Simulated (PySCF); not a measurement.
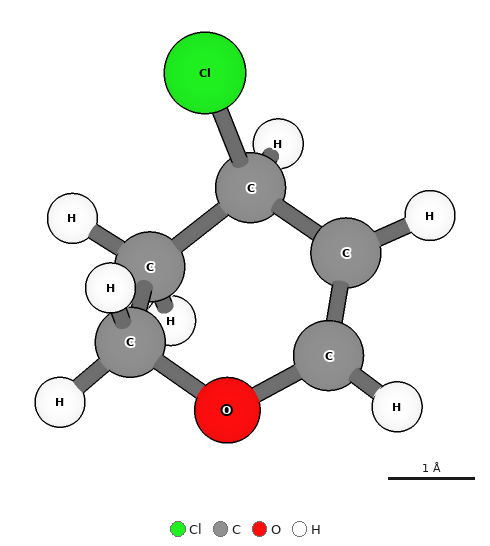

The structure (ball-and-stick view, seen at a tilt). Bond lengths as drawn: C–C 1.33 to 1.53 Å, C–Cl 1.82 Å, C–H 1.08 to 1.10 Å and C–O 1.35 to 1.42 Å.

## Excited-state calculation, with input and output: C5H7ClO

C5H7ClO, computed with TDDFT PBE0/def2-SVPD, vertical, gas phase, core orbitals frozen in the response (PySCF 2.14.0).

The geometry comes from this level: GFN2-xTB.

The input
```
{"job": {"kind": "uv", "xc": "PBE0", "basis": "def2-SVPD", "nstates": 6, "ntriplets": 2}, "charge": 0, "multiplicity": 1}
Cl    -0.451406     1.360011     2.017443
C     -0.117943     1.171508     0.238520
C      1.269687     0.680339     0.029735
C      1.510941    -0.587789    -0.297276
O      0.589546    -1.560548    -0.436084
C     -0.706019    -1.229499     0.035976
C     -1.114267     0.186594    -0.357675
H     -0.253263     2.175290    -0.169332
H      2.081477     1.377391     0.142709
H      2.504508    -0.956856    -0.508515
H     -1.379641    -1.973261    -0.393974
H     -0.719923    -1.319602     1.129835
H     -2.125411     0.390123    -0.007780
H     -1.088964     0.285826    -1.445749
```

The first line tells a small driver script what to run in PySCF; the rest is the geometry in Å.

Launched with:
```bash
OMP_NUM_THREADS=1 python <driver script> task.json out
```

Log
```
coarse grid: 12480 points
cycle   1  E = -729.2274472457  dE =  9.855e-01  |g| = 4.792e-01  |ddm| = 5.946e+00
cycle   2  E = -729.2015103107  dE =  2.594e-02  |g| = 6.258e-01  |ddm| = 1.652e+00
cycle   3  E = -729.2755216120  dE = -7.401e-02  |g| = 1.071e-01  |ddm| = 8.443e-01
cycle   4  E = -729.2775345078  dE = -2.013e-03  |g| = 4.395e-02  |ddm| = 2.009e-01
cycle   5  E = -729.2779741281  dE = -4.396e-04  |g| = 1.295e-02  |ddm| = 8.428e-02
cycle   6  E = -729.2780132450  dE = -3.912e-05  |g| = 3.753e-03  |ddm| = 2.631e-02
cycle   7  E = -729.2780164405  dE = -3.196e-06  |g| = 6.624e-04  |ddm| = 8.123e-03
final grid: 116600 points
cycle   8  E = -729.3691435124  dE = -3.306e-05  |g| = 1.007e-02  |ddm| = 1.439e-01
cycle   9  E = -729.3691141865  dE =  2.933e-05  |g| = 1.592e-02  |ddm| = 3.208e-02
cycle  10  E = -729.3691637963  dE = -4.961e-05  |g| = 1.822e-03  |ddm| = 2.056e-02
cycle  11  E = -729.3691646035  dE = -8.072e-07  |g| = 3.664e-04  |ddm| = 3.422e-03
cycle  12  E = -729.3691646351  dE = -3.158e-08  |g| = 1.029e-04  |ddm| = 9.904e-04
cycle  13  E = -729.3691646375  dE = -2.438e-09  |g| = 3.635e-05  |ddm| = 2.565e-04
cycle  14  E = -729.3691646378  dE = -2.974e-10  |g| = 8.179e-06  |ddm| = 9.272e-05
```

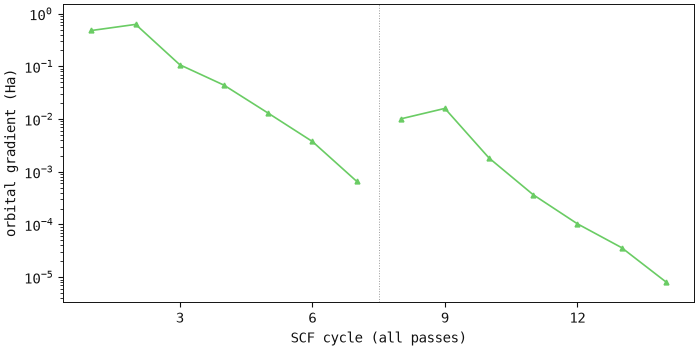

Convergence of the self-consistent field: orbital gradient against the SCF cycle. The dotted line marks the change from a coarse to the final integration grid. The first 7 cycles use a coarse grid, the final grid takes over at cycle 8, and the field converges after 14 cycles in all.

```
converged SCF energy = -729.3691646378

Static polarisability (au): isotropic 74.688, principal 63.461 73.190 87.415

Singlet excitations
state   eV       nm        f      main configurations
  1   5.7491    215.7   0.13582   H->L 0.91
  2   6.3111    196.5   0.02997   H->L+1 0.94
  3   6.7307    184.2   0.01024   H-1->L 0.94
  4   6.7906    182.6   0.01503   H-2->L 0.95
  5   7.0301    176.4   0.02387   H->L+2 0.93
  6   7.1533    173.3   0.00973   H->L+3 0.92

Triplet excitations (Tamm-Dancoff, eV): 4.0484 6.0330
```

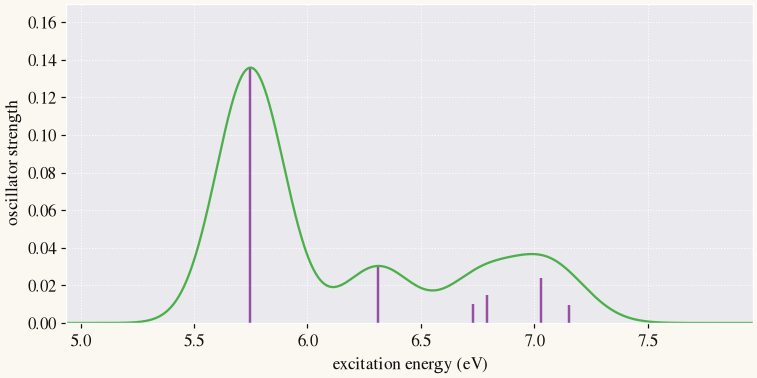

Computed excitations as sticks (degenerate states added up, dark ones marked on the axis), with a Gaussian envelope of 0.35 eV full width at half maximum, scaled to the tallest. Of the 6 states the lowest lies at 5.75 eV (f = 0.136); the strongest line is at 5.75 eV, or 216 nm (f = 0.136).

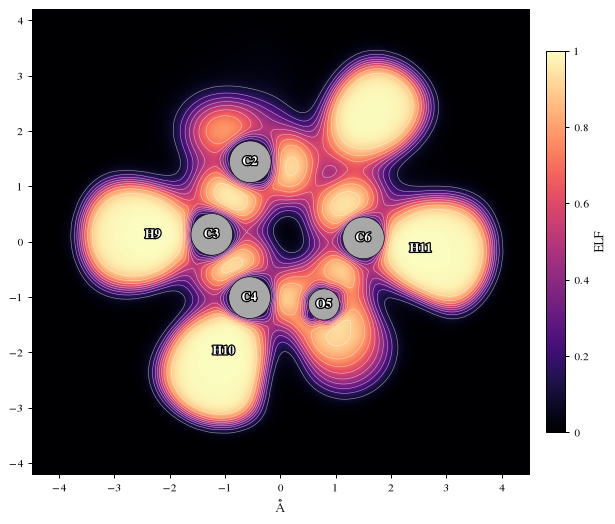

Electron localisation function on the plane of atoms C3, C4 and H10. Grey discs, where drawn, cover atomic cores. C–C (1.33 Å): the ELF peaks at about 0.95 between the atoms (a multiple bond by its length, whose ELF region spreads away from the axis). C–H (1.08 Å): the ELF climbs to about 1 towards the hydrogen, as it does in any bond to H (a covalent bond by its length).

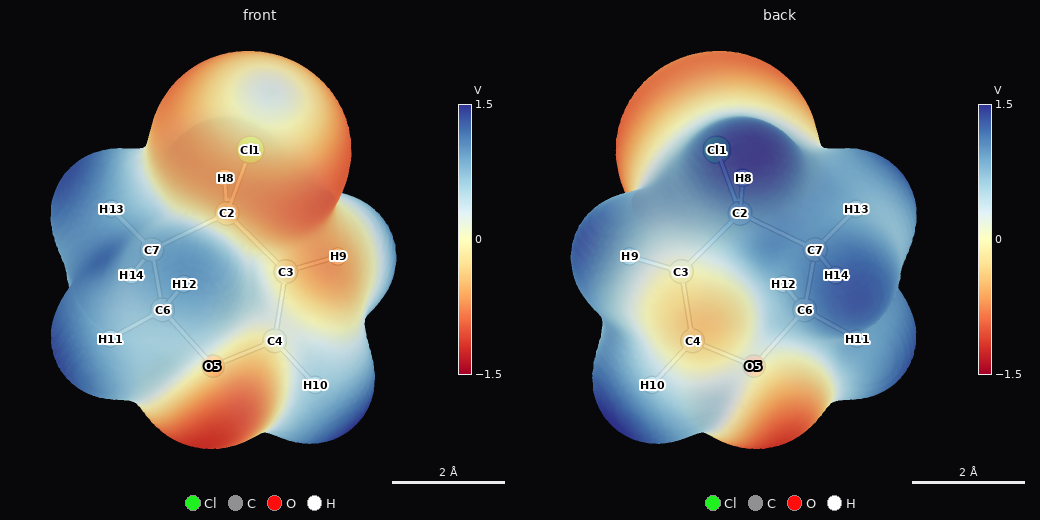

The molecular electrostatic potential painted on the density surface at 0.004 e/bohr³, seen at a tilt and from behind; the colour scale runs from red (negative) to blue (positive). A positive charge is drawn to the negative regions and a negative charge to the positive ones. Its dipole moment is 1.82 D.

Summary

| quantity | value |
| --- | --- |
| outcome | converged |
| total energy | −729.369165 hartree |
| HOMO | −6.86 eV |
| LUMO | −0.24 eV |
| dipole moment | 1.82 D |
| mean polarisability | 74.69 a.u. |
| lowest singlet excitation | 5.75 eV |
| hardware | 1 CPU thread, shared host |
| wall time | 35 s |
| peak memory | 0.85 GiB |

Hardware: one thread of Arm Neoverse V1. The machine was shared with other jobs.
